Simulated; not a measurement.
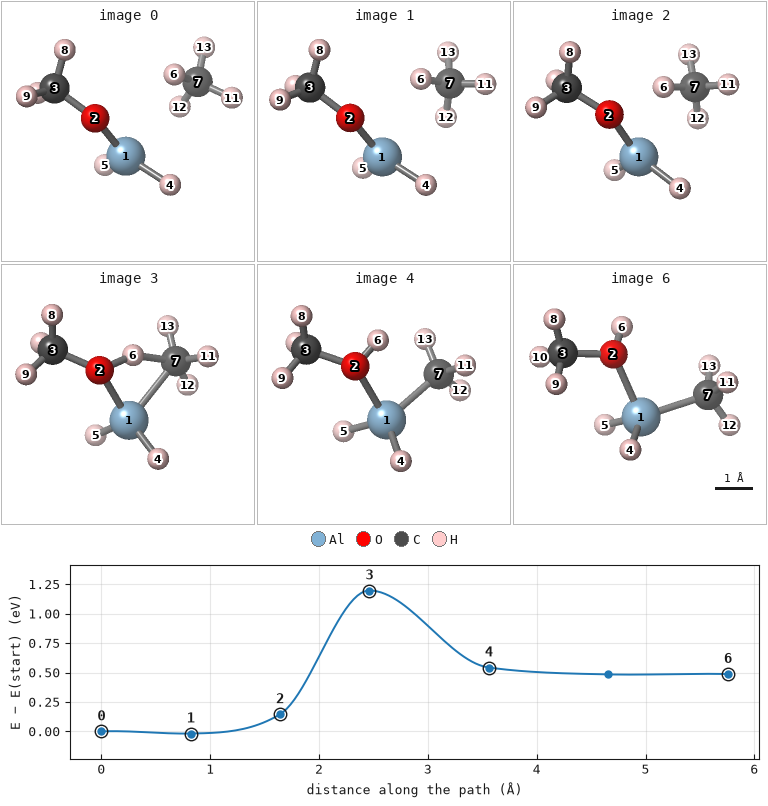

NEB run on C$_{2}$H$_{9}$AlO, made up at the start of CH5AlO and CH4. Images are numbered from 0 (start) to 6 (end). Style: ball-and-stick. Shown at a tilt.

Level of theory: RKS PBE0-D4/def2-SVP. Settings: 5 movable images; climbing image.

Read off the barrier and say what moves.

Breaking: H6–C7 (1.09 → 1.46 at the top → 3.06 Å). Forming: Al1–C7 (2.97 → 2.13 at the top → 1.97 Å), O2–H6 (2.70 → 1.20 at the top → 0.96 Å). The energy climbs by 1.20 eV to image 3 and then falls by 0.71 eV, so the end point sits at +0.49 eV. Image 1 lies below both ends, at −0.02 eV, so an end isn't at the bottom of its valley. The band converged in 13 iterations. The largest component of the band force went from 4.8 to 0.033 eV/Å. The climbing image converged on the top of the path. The largest force component is 0.42 eV/Å at the start and 0.54 eV/Å at the end; unless such forces sit on atoms held in place, that end is no minimum, and the barrier measured from it can be far off.

Limits of the set-up: the start holds two separate molecules, 2.6 Å apart at their closest, whose relative position is a soft coordinate.

Cost: 2 min on 4 threads of Arm Neoverse V1, with other jobs on the host.
